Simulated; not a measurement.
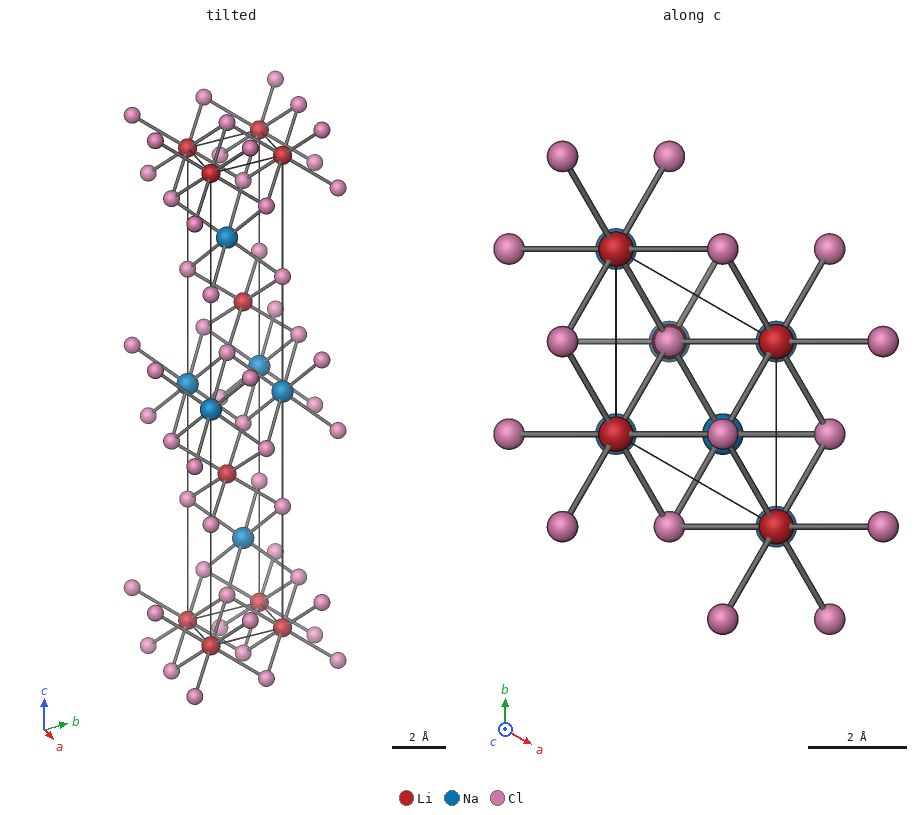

We look at a ball-and-stick model of the crystal slightly off an axis and along the c axis. The parallelepiped is the conventional unit cell. Some neighbours outside the box are added.

NaLiCl2, α-NaFeO₂ type, space group R-3m (No. 166), a = 3.783 Å, b = 3.783 Å, c = 18.743 Å, α = 90.00°, β = 90.00°, γ = 120.00°. The cell started as a structure type filled with these elements by a generator (whether the compound takes this form wasn't checked). Earlier steps of the study may have refined or changed the cell and positions. The program was used for an electronic-structure calculation on it.

This one geometry was computed with an electronic-structure code (DFT, plane waves, PAW) at four levels of theory: PBE, r2SCAN, HSE06 and PBE0. It was relaxed beforehand with r2SCAN.

### How does the band gap change with the level of theory?

PBE: a gap of 5.60 eV, direct; r2SCAN: a gap of 6.43 eV, direct; HSE06: a gap of 6.98 eV, direct; PBE0: a gap of 7.70 eV, direct.

### Collect the results in a table.

| level | cutoff (eV) | k-mesh of the run's cell | gap (eV) | pressure (GPa) |
| --- | --- | --- | --- | --- |
| PBE | 420 | 8×8×8 | 5.60 | 1.0 |
| r2SCAN | 500 | 8×8×8 | 6.43 | 0.0 |
| HSE06 | 420 | 6×6×6 | 6.98 | 0.4 |
| PBE0 | 420 | 6×6×6 | 7.70 | 0.3 |

Gaps are taken on the k-mesh, the band path or extra points of each run.

Wall time of the runs with 4 atoms in the input: PBE band structure, 4.7 s; r2SCAN single point, 9.4 s; PBE0 single point, 3.5 min; HSE06 single point, 4.3 min. They ran on 2 threads (processor not recorded). Each time covers all that its run computed. The program was a development build.
